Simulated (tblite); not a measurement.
## Geometry relaxation of C₇H₁₄OSi

The run: geometry relaxation of C₇H₁₄OSi. Method and program: GFN2-xTB geometry optimisation, gas phase (tblite 0.8.0).

It belongs to a series of runs on one base structure; here: H on C replaced by CH2OCH3.

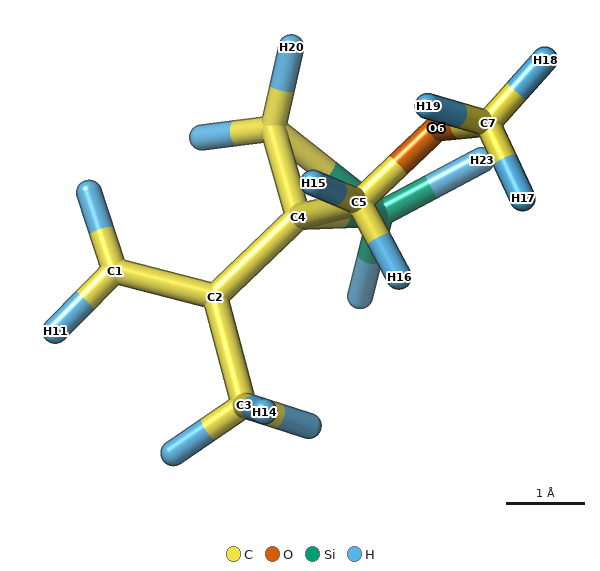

Figure 1. The structure as given in the input (stick view, seen at a tilt; atoms are numbered from 1 in the order of the input).

### Summary

```tsv
quantity	value
outcome	converged
total energy	−757.5128 eV
hardware	1 CPU thread, shared host
wall time	1.9 s
peak memory	0.18 GiB
```

### Input file
```
{"job": {"kind": "relax", "xc": "GFN2-xTB", "basis": "xTB"}, "charge": 0, "multiplicity": 1}
C     -2.167300    -1.407700     0.627700
C     -1.372900    -0.770300    -0.257800
C     -1.483200    -1.068400    -1.712500
C     -0.355000     0.211400     0.207700
C      1.056400    -0.191300    -0.142100
O      1.996800     0.732000     0.286500
C      3.248000     0.252800    -0.115700
C     -0.687200     0.902700     1.490100
Si    -0.654400     2.020300    -0.009500
H     -2.129000    -1.231500     1.696200
H     -2.911100    -2.117600     0.257800
H     -2.489000    -1.573100    -1.832100
H     -1.511200    -0.083000    -2.219700
H     -0.656900    -1.702500    -2.048900
H      1.356900    -1.170000     0.215500
H      1.111300    -0.194300    -1.246300
H      3.319600     0.142300    -1.207100
H      4.062600     0.875700     0.295500
H      3.357100    -0.770100     0.313000
H      0.059400     1.071700     2.282400
H     -1.733200     0.770000     1.872700
H     -1.899500     2.364300    -0.702000
H      0.477100     2.963500     0.036100
```

The first line tells a small driver script what to run in tblite; the rest is the geometry in Å.

Launched with:
```bash
OMP_NUM_THREADS=1 python <driver script> task.json out
```

### What the program printed
```
step      E/eV     max force
  0    -756.87869    2.066
  1    -757.07440    1.144
  2    -757.14169    0.801
  3    -757.19593    0.400
  4    -757.22329    0.334
  5    -757.25490    0.422
  6    -757.28142    0.391
  7    -757.30806    0.416
  8    -757.33221    0.346
  9    -757.35164    0.279
 10    -757.36676    0.298
 11    -757.38133    0.279
 12    -757.39586    0.302
 13    -757.40817    0.241
 14    -757.41692    0.210
 15    -757.42367    0.204
 16    -757.43060    0.211
 17    -757.43785    0.205
 18    -757.44430    0.172
 19    -757.44982    0.163
 20    -757.45502    0.186
 21    -757.46026    0.223
 22    -757.46480    0.151
 23    -757.46786    0.114
 24    -757.47003    0.102
 25    -757.47214    0.156
 26    -757.47438    0.165
 27    -757.47632    0.105
 28    -757.47767    0.076
 29    -757.47865    0.077
 30    -757.47966    0.082
 31    -757.48093    0.090
 32    -757.48240    0.108
 33    -757.48383    0.092
 34    -757.48507    0.070
 35    -757.48628    0.088
 36    -757.48766    0.097
 37    -757.48913    0.105
 38    -757.49042    0.081
 39    -757.49144    0.070
 40    -757.49229    0.083
 41    -757.49314    0.082
 42    -757.49395    0.061
 43    -757.49468    0.077
 44    -757.49540    0.080
 45    -757.49627    0.075
 46    -757.49726    0.073
 47    -757.49817    0.068
 48    -757.49883    0.050
 49    -757.49928    0.050
 50    -757.49962    0.046
 51    -757.49994    0.039
 52    -757.50027    0.045
 53    -757.50064    0.056
 54    -757.50105    0.059
 55    -757.50144    0.044
 56    -757.50183    0.046
 57    -757.50222    0.052
 58    -757.50267    0.058
 59    -757.50313    0.059
 60    -757.50356    0.046
 61    -757.50393    0.046
 62    -757.50427    0.042
 63    -757.50464    0.044
 64    -757.50498    0.041
 65    -757.50524    0.036
 66    -757.50546    0.031
 67    -757.50569    0.028
 68    -757.50595    0.032
 69    -757.50620    0.041
 70    -757.50642    0.041
 71    -757.50657    0.029
 72    -757.50672    0.028
 73    -757.50691    0.027
 74    -757.50710    0.040
 75    -757.50740    0.048
 76    -757.50776    0.046
 77    -757.50815    0.038
 78    -757.50855    0.044
 79    -757.50895    0.043
 80    -757.50935    0.039
 81    -757.50971    0.038
 82    -757.51001    0.044
 83    -757.51023    0.049
 84    -757.51052    0.034
 85    -757.51076    0.022
 86    -757.51088    0.023
 87    -757.51097    0.022
 88    -757.51109    0.026
 89    -757.51124    0.032
 90    -757.51137    0.032
 91    -757.51147    0.026
 92    -757.51158    0.023
 93    -757.51170    0.023
 94    -757.51180    0.015
 95    -757.51185    0.014
 96    -757.51188    0.014
 97    -757.51192    0.011
 98    -757.51198    0.013
 99    -757.51202    0.012
100    -757.51205    0.013
101    -757.51209    0.014
102    -757.51216    0.020
103    -757.51223    0.019
104    -757.51230    0.016
105    -757.51235    0.015
106    -757.51239    0.013
107    -757.51243    0.012
108    -757.51247    0.013
109    -757.51250    0.012
110    -757.51253    0.012
111    -757.51257    0.014
112    -757.51261    0.012
113    -757.51265    0.012
114    -757.51268    0.012
115    -757.51271    0.012
116    -757.51275    0.011
117    -757.51277    0.008
```

### Trajectory as extended XYZ (Å, eV, eV/Å), 5 of the 118 frames kept, from step=0 to step=117
```
23
Properties=species:S:1:pos:R:3:forces:R:3 step=0 energy=-756.87869
C    -2.1673   -1.4077    0.6277    0.2510   0.2870  -0.8760
C    -1.3729   -0.7703   -0.2578   -0.3460  -0.7770   1.5420
C    -1.4832   -1.0684   -1.7125   -1.2160   0.2510   0.0010
C    -0.3550    0.2114    0.2077   -0.0470  -1.4270  -0.5560
C     1.0564   -0.1913   -0.1421   -0.6200   0.2570  -0.5630
O     1.9968    0.7320    0.2865    0.6100   0.4850   0.1810
C     3.2480    0.2528   -0.1157    0.5970  -0.3820   0.6940
C    -0.6872    0.9027    1.4901   -0.8280   0.9950   1.6100
Si   -0.6544    2.0203   -0.0095    0.0900   1.8910  -0.2820
H    -2.1290   -1.2315    1.6962    0.0060  -0.1890  -0.3680
H    -2.9111   -2.1176    0.2578    0.2880   0.2850   0.3380
H    -2.4890   -1.5731   -1.8321    1.2840   0.3710  -0.3750
H    -1.5112   -0.0830   -2.2197    0.1750  -0.7660  -0.1730
H    -0.6569   -1.7025   -2.0489   -0.3620   0.2440  -0.1470
H     1.3569   -1.1700    0.2155   -0.2290  -0.6670   0.2930
H     1.1113   -0.1943   -1.2463   -0.0740  -0.4180  -0.1010
H     3.3196    0.1423   -1.2071    0.0580   0.2770   0.0750
H     4.0626    0.8757    0.2955   -0.5490  -0.0750  -0.3270
H     3.3571   -0.7701    0.3130    0.2810   0.2790  -0.1670
H     0.0594    1.0717    2.2824   -0.4500  -0.4410  -0.5270
H    -1.7332    0.7700    1.8727    1.3190  -0.2180  -0.1500
H    -1.8995    2.3643   -0.7020    0.1810   0.0340   0.1770
H     0.4771    2.9635    0.0361   -0.4190  -0.2980  -0.3010
23
Properties=species:S:1:pos:R:3:forces:R:3 step=29 energy=-757.47865
C    -2.2088   -1.4261    0.5876   -0.0050  -0.0080  -0.0200
C    -1.4406   -0.7716   -0.2728    0.0120   0.0220   0.0150
C    -1.5238   -1.0295   -1.7524   -0.0300   0.0030  -0.0050
C    -0.4140    0.2147    0.1531    0.0200   0.0350  -0.0220
C     0.9837   -0.3040   -0.1097   -0.0160  -0.0180  -0.0030
O     1.9300    0.6552    0.2966   -0.0170  -0.0050  -0.0210
C     3.2368    0.2932   -0.0521   -0.0050   0.0100   0.0160
C    -0.5731    0.9602    1.4840   -0.0120  -0.0040   0.0130
Si   -0.6404    2.0968   -0.0061    0.0120   0.0110  -0.0330
H    -2.1335   -1.2859    1.6520   -0.0010   0.0130  -0.0220
H    -2.9341   -2.1508    0.2596   -0.0440   0.0040  -0.0160
H    -2.4440   -1.5495   -2.0046   -0.0310   0.0010   0.0180
H    -1.4817   -0.0935   -2.3065   -0.0060   0.0240   0.0160
H    -0.6909   -1.6501   -2.0822    0.0150  -0.0080   0.0230
H     1.1407   -1.2499    0.4415    0.0580   0.0110   0.0100
H     1.1198   -0.5207   -1.1828   -0.0140   0.0010   0.0360
H     3.3481    0.2443   -1.1439    0.0660   0.0030   0.0170
H     3.8983    1.0545    0.3567    0.0070   0.0130  -0.0350
H     3.5030   -0.6853    0.3701    0.0070   0.0260  -0.0030
H     0.3032    0.9729    2.1146   -0.0310  -0.0660   0.0250
H    -1.4825    0.7641    2.0332    0.0280  -0.0210   0.0340
H    -1.9723    2.5250   -0.4102    0.0140  -0.0080  -0.0230
H     0.4714    2.9630   -0.3380   -0.0240  -0.0410  -0.0220
23
Properties=species:S:1:pos:R:3:forces:R:3 step=58 energy=-757.50267
C    -2.2882   -1.3916    0.5672    0.0000  -0.0040  -0.0060
C    -1.4575   -0.7892   -0.2739   -0.0190  -0.0070  -0.0280
C    -1.5647   -1.0065   -1.7576    0.0130  -0.0050  -0.0220
C    -0.3907    0.1437    0.1610    0.0020   0.0010  -0.0080
C     1.0132   -0.3555   -0.1013    0.0380  -0.0030   0.0090
O     1.9098    0.6978    0.1727    0.0240  -0.0110  -0.0110
C     3.2545    0.3789   -0.0599    0.0040   0.0050  -0.0130
C    -0.5372    0.8890    1.4911    0.0200   0.0530   0.0120
Si   -0.5905    2.0293   -0.0013   -0.0170  -0.0060   0.0210
H    -2.2148   -1.2769    1.6342    0.0020   0.0100  -0.0010
H    -3.0725   -2.0423    0.2183    0.0040  -0.0030  -0.0080
H    -2.5022   -1.4939   -2.0127   -0.0050   0.0030   0.0120
H    -1.5039   -0.0533   -2.2805   -0.0060  -0.0020  -0.0100
H    -0.7500   -1.6370   -2.1135    0.0040  -0.0070   0.0030
H     1.2495   -1.2230    0.5409   -0.0150  -0.0090   0.0300
H     1.1251   -0.6812   -1.1469    0.0090   0.0110  -0.0200
H     3.4526    0.2177   -1.1286   -0.0330  -0.0240   0.0190
H     3.8453    1.2244    0.2903   -0.0230   0.0030  -0.0120
H     3.5544   -0.5227    0.4909   -0.0290   0.0220  -0.0060
H     0.3371    0.8718    2.1230    0.0170  -0.0100   0.0430
H    -1.4469    0.7117    2.0460    0.0060  -0.0150   0.0020
H    -1.9327    2.4455   -0.3884    0.0140   0.0040  -0.0120
H     0.5053    2.8902   -0.3837   -0.0100  -0.0040   0.0070
23
Properties=species:S:1:pos:R:3:forces:R:3 step=88 energy=-757.51109
C    -2.3277   -1.3720    0.5287    0.0030   0.0020   0.0050
C    -1.4609   -0.7843   -0.2866    0.0160   0.0050   0.0140
C    -1.5372   -1.0060   -1.7718    0.0000   0.0040  -0.0030
C    -0.3895    0.1300    0.1778    0.0080   0.0020   0.0220
C     1.0173   -0.3666   -0.0755   -0.0120  -0.0060   0.0000
O     1.8958    0.7227    0.0926   -0.0010  -0.0010  -0.0050
C     3.2429    0.4016   -0.1136    0.0100   0.0020   0.0020
C    -0.5350    0.8543    1.5241    0.0000  -0.0140   0.0000
Si   -0.5731    2.0222    0.0547    0.0130   0.0130  -0.0040
H    -2.2846   -1.2637    1.5978    0.0000   0.0160   0.0050
H    -3.1140   -2.0052    0.1531    0.0040  -0.0050   0.0010
H    -2.4805   -1.4747   -2.0399   -0.0010   0.0040  -0.0100
H    -1.4466   -0.0588   -2.3005    0.0070   0.0100  -0.0070
H    -0.7309   -1.6580   -2.1060    0.0120  -0.0070  -0.0050
H     1.2794   -1.1741    0.6320   -0.0050   0.0020  -0.0010
H     1.1234   -0.7705   -1.0949   -0.0220  -0.0030   0.0140
H     3.4093    0.0147   -1.1277    0.0040   0.0010   0.0010
H     3.8115    1.3204    0.0214   -0.0090  -0.0100   0.0000
H     3.5897   -0.3502    0.6079   -0.0100   0.0040  -0.0100
H     0.3356    0.8127    2.1631   -0.0120  -0.0030  -0.0070
H    -1.4478    0.6718    2.0731    0.0140  -0.0090  -0.0070
H    -1.9056    2.4616   -0.3387   -0.0080  -0.0110  -0.0010
H     0.5236    2.8991   -0.2840   -0.0100   0.0040  -0.0030
23
Properties=species:S:1:pos:R:3:forces:R:3 step=117 energy=-757.51277
C    -2.3435   -1.3578    0.5148   -0.0010   0.0000   0.0020
C    -1.4577   -0.7800   -0.2870    0.0010   0.0030   0.0000
C    -1.5101   -0.9993   -1.7744   -0.0020   0.0000   0.0010
C    -0.3876    0.1267    0.1914    0.0000   0.0030  -0.0010
C     1.0170   -0.3702   -0.0640   -0.0020  -0.0010   0.0000
O     1.8900    0.7325    0.0290    0.0030   0.0040  -0.0010
C     3.2393    0.4018   -0.1461    0.0020   0.0010   0.0040
C    -0.5343    0.8430    1.5404   -0.0010  -0.0050   0.0010
Si   -0.5866    2.0185    0.0772    0.0050  -0.0020  -0.0040
H    -2.3164   -1.2453    1.5841   -0.0050   0.0030  -0.0010
H    -3.1284   -1.9858    0.1279    0.0020  -0.0020   0.0030
H    -2.4632   -1.4348   -2.0636   -0.0010   0.0030  -0.0050
H    -1.3752   -0.0551   -2.2996    0.0030  -0.0030  -0.0020
H    -0.7202   -1.6792   -2.0932   -0.0020  -0.0030   0.0010
H     1.2982   -1.1357    0.6815    0.0030  -0.0050  -0.0010
H     1.1055   -0.8294   -1.0605    0.0000   0.0030   0.0000
H     3.4168   -0.0420   -1.1345   -0.0020   0.0030  -0.0040
H     3.8064    1.3266   -0.0567   -0.0020   0.0020  -0.0020
H     3.5774   -0.3081    0.6199    0.0050  -0.0050   0.0030
H     0.3410    0.8042    2.1730   -0.0020   0.0030   0.0030
H    -1.4403    0.6477    2.0951    0.0000  -0.0020   0.0030
H    -1.9282    2.4321   -0.3150    0.0010   0.0010   0.0020
H     0.4952    2.9167   -0.2520   -0.0040   0.0000  -0.0020
```

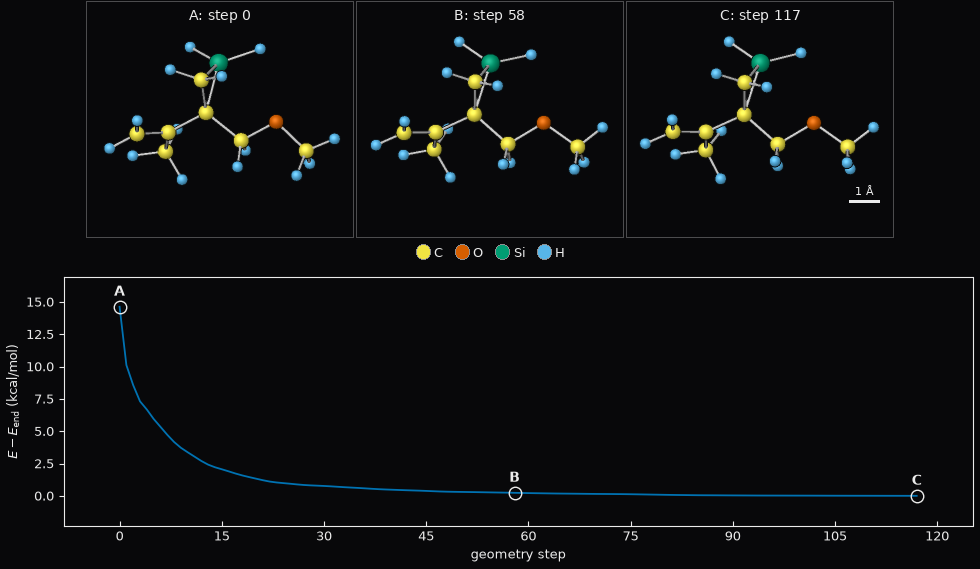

Figure 2. Frames of the relaxation (ball-and-stick view, seen at a tilt) above the curves, on which the letters mark them (steps are counted from 0).

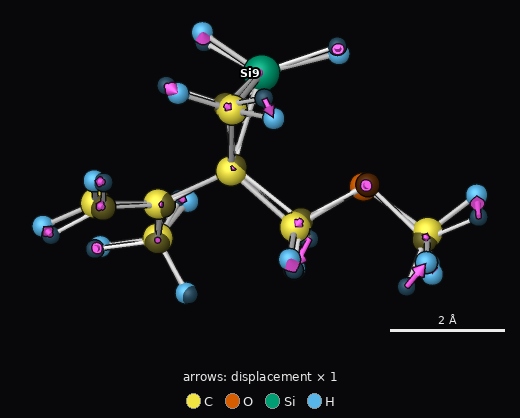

Figure 3. Start (faint) and end (solid) with the displacements as pink arrows, at true length (ball-and-stick view, seen at a tilt). The two geometries are laid on each other by the best rigid fit. The energy falls by 14.6 kcal/mol in 117 geometry steps. The largest force component goes from 1.9 to 0.005 eV/Å. The largest move after the best rigid fit is that of H16, 0.67 Å. Largest moves by element: H 0.67 Å, O 0.28 Å, C 0.22 Å, Si 0.10 Å. Among the contacts that change: C4–Si9 1.846 → 1.906 Å, C3–H12 1.132 → 1.087 Å, C8–H21 1.122 → 1.080 Å, C4–C8 1.494 → 1.534 Å. Among the angles that change: C8–Si9–H23 111.8° → 123.1°, C5–C4–C8 122.0° → 113.0°, Si9–C8–H21 111.1° → 119.3°. (Atoms are counted from 1 in the order of the input.)

Hardware used: one thread of Arm Neoverse N1. The machine was shared with other jobs.
